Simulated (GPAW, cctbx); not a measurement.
## Bonding in (ZnS)1(ZnSe)1 as X-rays see it

Question: by how much does bonding change the X-ray structure factors of (ZnS)1(ZnSe)1, and what does a routine refinement make of it?

The cell is a (ZnS)1(ZnSe)1 superlattice along [001] of the zinc-blende type, started at the mean lattice constant and relaxed freely, with no substrate. All numbers below are calculated.

**1. Find the equilibrium geometry**

The density hangs on the geometry, so cell and atoms are relaxed first, with the symmetry held. The cutoff is set higher than for the density because stress converges slowly with plane waves.

Settings: GPAW 26.7.0, PBE, 570 eV, 6×6×4 k-points (along the axes of the calculation cell), Fermi–Dirac width 0.05 eV, BFGS to 0.03 eV/Å.

```text
cell
1.0
     3.956262441    0.000000000    0.000000000
     0.000000000    3.956262441    0.000000000
     0.000000000    0.000000000    5.595000000
Zn S Se
2 1 1
Direct
0.500000000 0.000000000 0.750000000
0.000000000 0.500000000 0.250000000
0.000000000 0.000000000 0.000000000
0.500000000 0.500000000 0.500000000
```

```console
$ OMP_NUM_THREADS=1 mpirun -n 4 gpaw python run.py > gpaw.log
```

```text
BFGS:    0      -12.945824        0.680999
BFGS:    1      -12.958176        0.588372
BFGS:    2      -12.994763        0.032914
BFGS:    3      -12.994797        0.029819
cell  3.9555 3.9555 5.5918  90.00 90.00 90.00
volume 87.490 A^3, largest force 0.001 eV/A, largest stress 0.22 GPa
```

After 3 steps the volume has changed by -0.1 % and the energy by -0.049 eV; the largest stress left is 0.22 GPa. It took 40 s on 4 cores of Arm Neoverse V1 (shared host), peak memory 0.85 GiB.

Relaxed structure: P-4m2 (no. 115), a = 3.9555 Å, b = 3.9555 Å, c = 5.5918 Å, α = 90.00°, β = 90.00°, γ = 90.00°.

```csv
atom,mult.,x,y,z
Se1,1,1/2,1/2,1/2
Zn1,2,1/2,0,0.7629
S1,1,0,0,0
```

**2. The all-electron density**

X-rays see the whole electron density, so the PAW density is rebuilt with its core regions. Subtracting spherical free atoms from the same code cancels the cores and leaves the deformation density Δρ, the part due to bonding.

Settings: PBE, 450 eV, 6×6×5 k-points (along the axes of the calculation cell), Fermi–Dirac width 0.05 eV; primitive cell of 4 atoms.

```console
$ OMP_NUM_THREADS=1 mpirun -n 4 gpaw python run.py > gpaw.log
```

```text
|iter:   1|       0s |  -13.557469 | +0.31 |       |
|iter:   2|       1s |  -13.433553 | -1.01 | -1.21 |
|iter:   3|       2s |  -12.957309 | -1.29 | -1.25 |
...
|iter:   8|       5s |  -12.958413c| -5.96 | -3.83 |
|iter:   9|       5s |  -12.958413c| -7.22 | -4.75c|
|iter:  10|       6s |  -12.958413c| -7.98c| -5.12c|
```

```text
grid (40, 40, 56)  electrons 110.000  moved by bonding 0.829 e
deformation density beyond 0.5 A of the nuclei: max 0.129, min -0.079 e/A^3
atom        x       y       z   Voronoi charge  moment
Se1    0.5000  0.5000  0.5000     -0.245       0.00
Zn2    0.5000  0.0000  0.7629      0.266       0.00
Zn3    0.0000  0.5000  0.2371      0.266       0.00
S 4    0.0000  0.0000  0.0000     -0.287       0.00
mean inner potential of superposed free atoms 13.173 V
total magnetic moment 0.000 muB
```

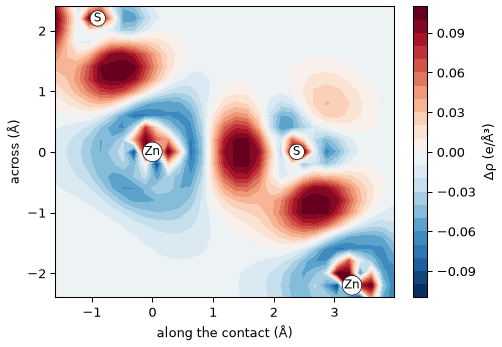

Deformation density in a plane through the shortest contact of the Zn atom at the origin; red gains electrons, blue loses them.

S gains most (-0.29 e) and Zn loses most (+0.27 e), as electronegativity suggests. Such charges fall far short of formal ones, since overlapping free atoms already put density on their neighbours. Along the shortest contact from the Zn atom at the map's origin, Zn–S at 2.38 Å, Δρ is +0.09 e/Å³ at the midpoint and highest, +0.13, 1.48 Å from Zn (points within 0.5 Å of a nucleus left out): a bond charge, the mark of covalency, pulled towards S. At the midpoints of other shortest contacts it is +0.09 (Se–Zn, 2.46 Å) e/Å³. Point values carry grid noise of about 0.01 e/Å³. The run needed 10 iterations, 9.9 s.

**3. Structure factors**

The Fourier components of Δρ, added to those of the free atoms, give the static X-ray structure factors; the Mott–Bethe relation turns them into the Fourier components V of the potential that fast electrons feel.

```text
static structure factors of the conventional cell: F in electrons, V (Mott-Bethe) in volts
   h  k  l      d  |F| table  |F| free   |F| DFT   change   |V| free  |V| DFT  change %
   0  0  1  5.5918    12.836    12.824    12.856    0.032     0.534    0.481     -9.9
   1  0  0  3.9555    16.928    16.924    16.887   -0.037     0.882    0.912      3.5
   1  0  1  3.2292    66.222    66.221    66.342    0.121     6.461    6.372     -1.4
   1  1  0  2.7970    10.536    10.409    10.073   -0.336     0.168    0.030    -82.2
   0  0  2  2.7959     9.882     9.755     9.428   -0.328     0.221    0.087    -60.7
   1  1  1  2.5015    19.772    19.759    19.703   -0.057     1.013    1.032      1.8
   1  0  2  2.2831    17.315    17.294    17.239   -0.055     0.881    0.897      1.8
   2  0  0  1.9777    79.547    79.295    79.146   -0.149     6.292    6.323      0.5
   1  1  2  1.9774    78.955    78.707    78.561   -0.146     6.249    6.279      0.5
   2  0  1  1.8646    11.255    11.244    11.242   -0.002     0.347    0.347      0.1
   0  0  3  1.8639    25.287    25.186    25.165   -0.022     1.317    1.321      0.3
   2  1  0  1.7690    14.550    14.510    14.501   -0.009     0.572    0.574      0.3
   2  1  1  1.6866    52.769    52.540    52.361   -0.179     3.797    3.825      0.7
   1  0  3  1.6861    51.910    51.690    51.510   -0.179     3.744    3.772      0.7
```

The largest X-ray change is -0.34 e on 110, 3.2 % of |F|. For electrons V goes as (Z − F)/g², so a change of F counts against Z − F, which is small at low angle and wherever the atoms' terms cancel: |V| of 110 moves by -82.2 % (0.17 to 0.03 V) against -3.2 % in |F|. These compare absolute values; so weak a component may also change sign. The last three rows still change by up to 0.18 e; the table stops while the angles are still low. The tabulated Hartree–Fock atoms differ from the free DFT atoms by up to 0.25 e, so the choice of reference atom matters too.

**4. What a spherical-atom refinement makes of it**

Routine crystallography fits spherical atoms. To see the bias, intensities are simulated from tabulated atoms plus the DFT change ΔF, so that bonding alone can misfit (2934 reflections of the full sphere, merged to the counts below, to 0.5 Å, 1 % proportional noise plus counting noise, assumed isotropic U as listed, Δρ smeared by the mean U) and refined with cctbx over different ranges.

| range | data | R1 | GooF | U Se1 (true 0.0063) | U Zn1 (true 0.0065) | U S1 (true 0.0081) | largest shift (Å) | Δρ max, min (e/Å³) |
| --- | --- | --- | --- | --- | --- | --- | --- | --- |
| all data | 441 | 0.0044 | 0.99 | 0.0063 | 0.0065 | 0.0081 | 0.0001 | 0.24, -0.17 |
| low resolution, d > 0.84 | 107 | 0.0034 | 1.09 | 0.0062 | 0.0064 | 0.0081 | 0.0001 | 0.13, -0.07 |
| high order, d < 0.75 | 300 | 0.0050 | 0.94 | 0.0063 | 0.0065 | 0.0081 | 0.0001 | 0.17, -0.17 |
| occupancies free, d > 0.7 | 169 | 0.0035 | 1.04 | 0.0064 | 0.0064 | 0.0081 | 0.0001 | 0.12, -0.11 |

With all data GooF is 0.99, so at this noise the bonding hardly shows; the top residual peak lies 1.62 Å from Zn and 1.98 Å from Se. No U is off by more than 3 s.u. at low resolution. With Se1 held at 1 and the scale free, the other occupancies refine to Zn1 0.998(0.001) and S1 0.999(0.002), within three s.u. of full.

**5. Answer**

Bonding moves 0.83 e in the primitive cell of (ZnS)1(ZnSe)1 and changes the structure factors of the conventional cell in the table above by at most 0.34 e (110, 3.2 %), and among reflections above 2 % of the strongest by up to 3.4 % (002). The shortest bond, Zn–S, has Δρ = +0.09 e/Å³ at its midpoint, a covalent bond charge. With all data GooF is 0.99, so at this noise the bonding hardly shows. Limits: static density, frozen cores, no spin–orbit coupling.

[Outputs are excerpts: Python notices, other lines and further rows are left out; steps that failed or that the build refused (PBEsol, TPSS) are not shown.]

[Logs are printed without paths, hosts, clocks, repeated set-up lines and the standing remarks that a program may print on its own settings, such as how far it seeks lower states.]
